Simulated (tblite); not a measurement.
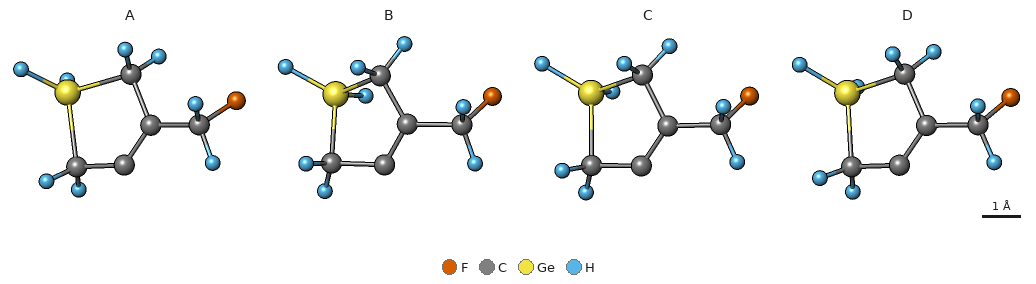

4 geometries from one relaxation of C$_{5}$H$_{8}$FGe (multiplicity 2), in shuffled order. A ball-and-stick model, seen at a tilt.

Computed with GFN2-xTB geometry optimisation, gas phase in tblite. 

Order the frames from highest to lowest energy.

B, C, D, A. They are steps 0, 22, 34, 68, at +46.7 kJ/mol, +9.20 kJ/mol, +3.58 kJ/mol relative to the last. After 68 geometry steps the energy has fallen by 46.7 kJ/mol. An H atom moves most after the best rigid fit: 1.13 Å. Largest moves by element: H 1.13 Å, C 0.45 Å, F 0.41 Å, Ge 0.29 Å. Near-neighbour distances that change, for instance: C–C 1.478 → 1.530 Å, C–Ge 1.986 → 2.039 Å, C–Ge 1.948 → 1.990 Å, C–C 1.481 → 1.449 Å. Among the angles between lasting bonds that change: H–Ge–H 118.3° → 107.4°, H–C–H 116.4° → 108.4°, C–C–C 120.0° → 127.3°.

Cost: the GFN2-xTB geometry optimisation behind this (15 atoms in its input) took 0.36 s (wall time) on one thread of Arm Neoverse V2, with a peak memory of 0.18 GiB. The host was shared with other jobs.
